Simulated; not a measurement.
C21H15N3 (charge +1, doublet)

```yaml
atoms:
  - { symbol: C, position_ang: [-2.1034, 5.1655, 0.1144] }
  - { symbol: C, position_ang: [-0.7055, 4.9844, 0.0269] }
  - { symbol: C, position_ang: [-0.1615, 3.7013, -0.0032] }
  - { symbol: C, position_ang: [-1.0098, 2.5845, 0.0539] }
  - { symbol: C, position_ang: [-0.4491, 1.2240, 0.0229] }
  - { symbol: N, position_ang: [0.8751, 1.0714, -0.0632] }
  - { symbol: C, position_ang: [1.3204, -0.1951, -0.0868] }
  - { symbol: C, position_ang: [2.7721, -0.4095, -0.1813] }
  - { symbol: C, position_ang: [3.6513, 0.7011, -0.2447] }
  - { symbol: C, position_ang: [5.0193, 0.4952, -0.3336] }
  - { symbol: C, position_ang: [5.5309, -0.8169, -0.3606] }
  - { symbol: C, position_ang: [4.6641, -1.9254, -0.2981] }
  - { symbol: C, position_ang: [3.2950, -1.7271, -0.2090] }
  - { symbol: N, position_ang: [0.5301, -1.2790, -0.0294] }
  - { symbol: C, position_ang: [-0.7818, -1.0421, 0.0558] }
  - { symbol: C, position_ang: [-1.7095, -2.1828, 0.1230] }
  - { symbol: C, position_ang: [-3.1083, -1.9567, 0.2135] }
  - { symbol: C, position_ang: [-3.9930, -3.0335, 0.2779] }
  - { symbol: C, position_ang: [-3.4979, -4.3382, 0.2525] }
  - { symbol: C, position_ang: [-2.1075, -4.5687, 0.1625] }
  - { symbol: C, position_ang: [-1.2181, -3.4974, 0.0982] }
  - { symbol: N, position_ang: [-1.3211, 0.1951, 0.0840] }
  - { symbol: C, position_ang: [-2.4145, 2.7723, 0.1419] }
  - { symbol: C, position_ang: [-2.9524, 4.0592, 0.1716] }
  - { symbol: H, position_ang: [-2.5176, 6.1772, 0.1372] }
  - { symbol: H, position_ang: [-0.0477, 5.8565, -0.0174] }
  - { symbol: H, position_ang: [0.9169, 3.5484, -0.0706] }
  - { symbol: H, position_ang: [3.2292, 1.7070, -0.2221] }
  - { symbol: H, position_ang: [5.7020, 1.3472, -0.3830] }
  - { symbol: H, position_ang: [6.6108, -0.9764, -0.4310] }
  - { symbol: H, position_ang: [5.0732, -2.9386, -0.3200] }
  - { symbol: H, position_ang: [2.6019, -2.5684, -0.1593] }
  - { symbol: H, position_ang: [-3.4750, -0.9288, 0.2311] }
  - { symbol: H, position_ang: [-5.0686, -2.8538, 0.3476] }
  - { symbol: H, position_ang: [-4.1852, -5.1873, 0.3025] }
  - { symbol: H, position_ang: [-1.7282, -5.5939, 0.1433] }
  - { symbol: H, position_ang: [-0.1417, -3.6626, 0.0283] }
  - { symbol: H, position_ang: [-3.0609, 1.8939, 0.1850] }
  - { symbol: H, position_ang: [-4.0341, 4.1980, 0.2393] }
```

Geometry: r2SCAN-D4/def2-SVP.

Computed with UKS PBE0-D4/def2-TZVP.

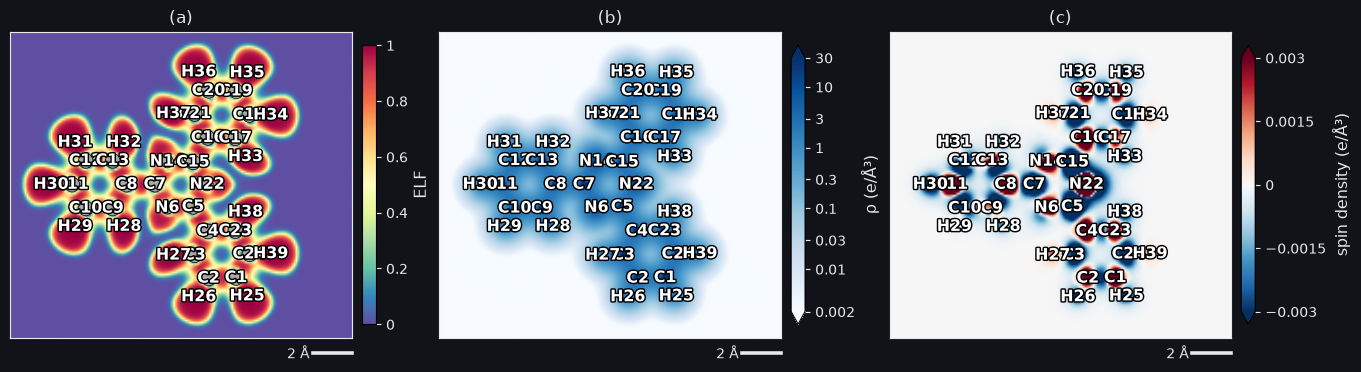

Figure 1. (a) ELF; (b) electron density; (c) spin density on the molecular plane. Grey discs cover the atomic cores in the ELF map.

Read the bonding off the picture.

Atoms in the plane: C, N and H.
C–N (1.34 Å): the density is about 2.5 e/Å³ at the midpoint; the ELF peaks at about 0.90 between the atoms; localised, covalent bonding.
C–C (1.39 Å): ρ is about 2.2 e/Å³ halfway; the ELF peaks at about 0.95 between the atoms (a covalent bond).
C–H (1.09 Å): the density is about 2.1 e/Å³ at the midpoint; the ELF climbs to about 1 towards the hydrogen, as it does in any bond to H (a covalent bond by its length).
C–C (1.47 Å): ρ at the midpoint is about 1.9 e/Å³; the ELF peaks at about 0.95 between the atoms, as expected for localised, covalent bonding.
The ELF also peaks beside N6, N22 and N14, away from the bonds: non-bonding electrons, paired or unpaired.
The unpaired spin (1 electron) lies mostly on N22 (about 0.2), C11 (about 0.1) and C8 (about 0.1), in electrons by Hirshfeld's partition.

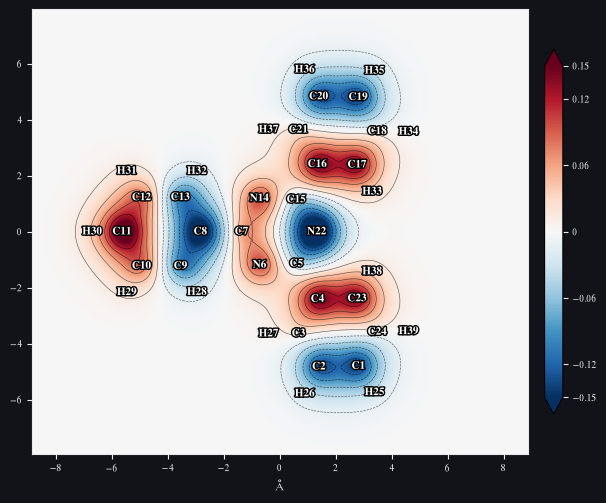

Figure 2. One frontier orbital on a plane 0.8 Å above the molecular plane (values in Å⁻³ᐟ²; the overall sign is arbitrary).

Which orbital is it: HOMO (β) or LUMO (β)?

The LUMO (β), at −9.33 eV. No atom holds more than about 15 % of it (Hirshfeld); by element the shares are C 80 % and N 20 %; it changes sign across the molecular plane (π type).

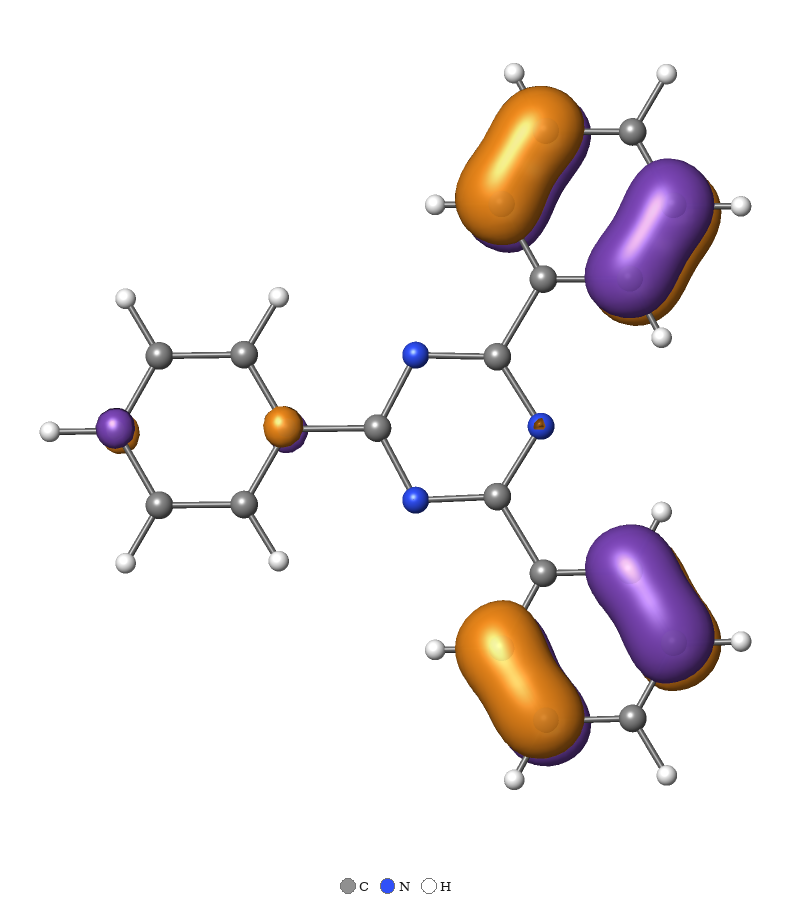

Figure 3. The HOMO−1 (α) at ±0.1 Å⁻³ᐟ² (orange and purple are the two phases), seen across its widest extent.

Where does this orbital lie, and at what energy?

It lies mainly on C23 (about 10 %), C17 (about 10 %), C24 (about 10 %), C18 (about 10 %), C3 (about 10 %) and C21 (about 10 %); it changes sign across the molecular plane (π type); π-bonding across C2–C3, C17–C18, C20–C21 and C23–C24. Its energy is −10.70 eV.

The PBE0-D4/def2-TZVP single point behind this (39 atoms in its input) took 24 s of wall time on one NVIDIA H100 GPU, with 2 threads of AMD EPYC 7R13. The command was `dft run in.yaml --threads 2 --pin off --events-out ev --progress --plain --max-ram 32768MiB --backend cuda --devices 0, --max-vram 18GiB`. The host and GPU were shared, so the time is rough. The program was a development build.
